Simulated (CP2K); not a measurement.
# SnSiH4OF (SMILES [F][SnH][O][SiH3]) at AM1

Aim: the vertical doublet–quartet gap of SnSiH4OF at AM1, from 2 runs. 

The calculation is run with CP2K 2026.2.

4 further runs of the same task are left out: 2 that didn't finish, 2 set aside as unsound or not needed. Runs told in other sessions of the task aren't counted.

### Step 1. Starting point

SnSiH4OF: 8 atoms, total charge 0, spin state doublet. SMILES: `[F][SnH][O][SiH3]`. Geometry: relaxed at PBE0-D4/def2-TZVP. This is one conformer, not always the lowest.

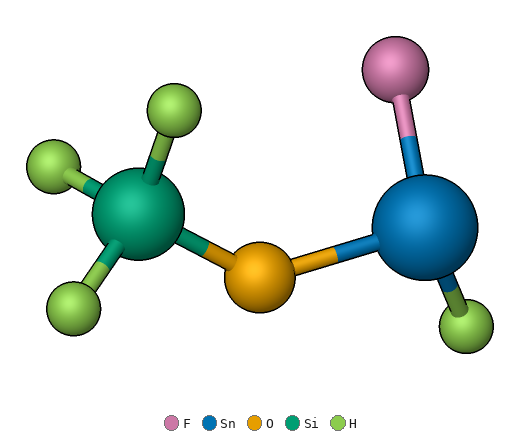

Viewed from a chosen angle; fluorine pink, tin blue, oxygen amber, silicon teal, hydrogen green.

### Step 2. The energy at AM1

run.inp reads:

```
&GLOBAL
  PROJECT run
  RUN_TYPE ENERGY
  PRINT_LEVEL MEDIUM
&END GLOBAL

&FORCE_EVAL
  METHOD QUICKSTEP
  &DFT
    MULTIPLICITY 2
    UNRESTRICTED_KOHN_SHAM T
    &QS
      METHOD AM1
      EPS_DEFAULT 1.0E-10
      &SE
        &COULOMB
          CUTOFF [angstrom] 50
          RC_RANGE [angstrom] 0
        &END COULOMB
        &EXCHANGE
          CUTOFF [angstrom] 50
          RC_RANGE [angstrom] 0
        &END EXCHANGE
      &END SE
    &END QS
    &POISSON
      PERIODIC NONE
      POISSON_SOLVER ANALYTIC
    &END POISSON
    &SCF
      SCF_GUESS ATOMIC
      EPS_SCF 1.0E-07
      MAX_SCF 50
      &OT
        MINIMIZER DIIS
        PRECONDITIONER FULL_SINGLE_INVERSE
      &END OT
      &OUTER_SCF
        EPS_SCF 1.0E-07
        MAX_SCF 8
      &END OUTER_SCF
    &END SCF
    &PRINT
      &MOMENTS
        PERIODIC F
        REFERENCE COM
        MAX_MOMENT 1
      &END MOMENTS
      &MO_CUBES
        NLUMO 5
        NHOMO -1
        WRITE_CUBE F
      &END MO_CUBES
      &HIRSHFELD OFF
      &END HIRSHFELD
    &END PRINT
  &END DFT
  &SUBSYS
    &CELL
      ABC 15.3 16.2 15.4
      PERIODIC NONE
    &END CELL
    &COORD
      UNIT bohr
      F     -3.0373568     3.2724387     1.9280876
      Sn    -0.7950078     3.5422916    -0.9325798
      O      0.3968425     0.0742662    -1.3122258
      Si     1.3488865    -2.2349791     0.5232652
      H     -2.7130798     4.1126110    -3.5472049
      H      3.2675254    -3.7456262    -0.8630379
      H     -0.8072910    -3.8952925     1.2162277
      H      2.5139027    -1.2338022     2.8818323
    &END COORD
    &TOPOLOGY
      &CENTER_COORDINATES
      &END CENTER_COORDINATES
    &END TOPOLOGY
  &END SUBSYS
&END FORCE_EVAL
```

Started as:

```console
$ OMP_NUM_THREADS=1 cp2k.psmp -i run.inp -o run.out
```

The log of the run:

```text
CP2K| version string:                                       CP2K version 2026.2
[...]
 GLOBAL| Method name                                                        CP2K
[...]
 GLOBAL| Run type                                                         ENERGY
[...]
                             - Atoms:                                          8
[...]
                             - Spherical basis functions:                     20
[...]
 Number of electrons:                                                         13
[...]
     1 OT DIIS     0.80E-01    0.0     0.20727784       -34.1294333634 -3.41E+01
[...]
     3 OT DIIS     0.80E-01    0.0     0.00000009       -37.7285634609 -2.74E-12
  *** SCF run converged in     3 steps ***
  Core-core repulsion energy [eV]:                           1293.42629751897903
  Core Hamiltonian energy [eV]:                             -1705.91727358696789
  Two-electron integral energy [eV]:                        -1228.31089324343293
  Electronic energy [eV]:                                   -2320.07272020868459
  Total energy [eV]:                                        -1026.64642268970556
  Atomic reference energy [eV]:                              1023.93672582837053
  Heat of formation [kcal/mol]:                               -62.48709903160358
[...]
 SE_DIPOLE| Moment [Debye]         -1.88201346      -2.51204074       1.00878957
 SE_DIPOLE| Derivative [a.u.]       0.00000000       0.00000000       0.00000000
 *** WARNING in qs_scf_post_se.F:140 :: Printing of MO cube files not ***
 *** implemented for Semi-Empirical method.                           ***
 ENERGY| Total FORCE_EVAL ( QS ) energy [hartree]            -37.728563460852648
[...]
```

Run time: 1.4 s. Hardware: 1 thread of Arm Neoverse V2, shared host.

### Step 3. The quartet

job.inp reads:

```
&GLOBAL
 PROJECT_NAME job
 RUN_TYPE ENERGY
 PRINT_LEVEL MEDIUM
&END GLOBAL

&FORCE_EVAL
 METHOD QS
 &DFT
  MULTIPLICITY 4
  LSD T
  &QS
   METHOD AM1
   EPS_DEFAULT 1.0E-10
   &SE
    &COULOMB
     CUTOFF [angstrom] 50
     RC_RANGE [angstrom] 0
    &END COULOMB
    &EXCHANGE
     CUTOFF [angstrom] 50
     RC_RANGE [angstrom] 0
    &END EXCHANGE
   &END SE
  &END QS
  &POISSON
   PERIODIC NONE
   POISSON_SOLVER ANALYTIC
  &END POISSON
  &SCF
   SCF_GUESS ATOMIC
   EPS_SCF 1.0E-07
   MAX_SCF 50
   &OT
    MINIMIZER DIIS
    PRECONDITIONER FULL_SINGLE_INVERSE
   &END OT
   &OUTER_SCF
    EPS_SCF 1.0E-07
    MAX_SCF 8
   &END OUTER_SCF
  &END SCF
  &PRINT
   &MOMENTS
    PERIODIC F
    REFERENCE COM
    MAX_MOMENT 1
   &END MOMENTS
   &MO_CUBES
    NLUMO 5
    NHOMO -1
    WRITE_CUBE F
   &END MO_CUBES
   &HIRSHFELD OFF
   &END HIRSHFELD
  &END PRINT
 &END DFT
 &SUBSYS
  &CELL
   ABC 15.3 16.2 15.4
   PERIODIC NONE
  &END CELL
  &COORD
   UNIT bohr
   F     -3.0373568     3.2724387     1.9280876
   Sn    -0.7950078     3.5422916    -0.9325798
   O      0.3968425     0.0742662    -1.3122258
   Si     1.3488865    -2.2349791     0.5232652
   H     -2.7130798     4.1126110    -3.5472049
   H      3.2675254    -3.7456262    -0.8630379
   H     -0.8072910    -3.8952925     1.2162277
   H      2.5139027    -1.2338022     2.8818323
  &END COORD
  &TOPOLOGY
   &CENTER_COORDINATES
   &END CENTER_COORDINATES
  &END TOPOLOGY
 &END SUBSYS
&END FORCE_EVAL
```

Started as:

```console
$ OMP_NUM_THREADS=1 cp2k.psmp job.inp > job.out
```

The log of the run:

```text
CP2K| version string:                                       CP2K version 2026.2
[...]
 GLOBAL| Method name                                                        CP2K
[...]
 GLOBAL| Run type                                                         ENERGY
[...]
                             - Atoms:                                          8
[...]
                             - Spherical basis functions:                     20
[...]
 Number of electrons:                                                         14
[...]
     1 OT DIIS     0.80E-01    0.0     0.21052054       -34.0410779369 -3.40E+01
[...]
    14 OT DIIS     0.80E-01    0.0     0.00000009       -37.5830095131 -5.71E-12
  *** SCF run converged in    14 steps ***
  Core-core repulsion energy [eV]:                           1293.42629751897903
  Core Hamiltonian energy [eV]:                             -1681.24186622818115
  Two-electron integral energy [eV]:                        -1269.74025927273760
  Electronic energy [eV]:                                   -2316.11199586454995
  Total energy [eV]:                                        -1022.68569834557104
  Atomic reference energy [eV]:                              1023.93672582837053
  Heat of formation [kcal/mol]:                                28.84938139184647
[...]
 SE_DIPOLE| Moment [Debye]         -2.83489644       1.17626689       1.06397947
 SE_DIPOLE| Derivative [a.u.]       0.00000000       0.00000000       0.00000000
 *** WARNING in qs_scf_post_se.F:140 :: Printing of MO cube files not ***
 *** implemented for Semi-Empirical method.                           ***
 ENERGY| Total FORCE_EVAL ( QS ) energy [hartree]            -37.583009513100002
[...]
```

Run time: 1.9 s. Hardware: 1 thread of Arm Neoverse V2, shared host.

### Step 4. Summary of results

Level: AM1.

| quantity | value |
| --- | --- |
| doublet: total energy | -37.72856 Eh |
| doublet: dipole moment | 3.30 D |
| doublet: heat of formation | -62.5 kcal/mol |
| quartet: total energy | -37.58301 Eh |
| quartet: dipole moment | 3.25 D |
| quartet: heat of formation | 28.8 kcal/mol |
| vertical energy of the quartet above the doublet | 3.961 eV |

At this shape the quartet lies 3.96 eV (91 kcal/mol) above the doublet.
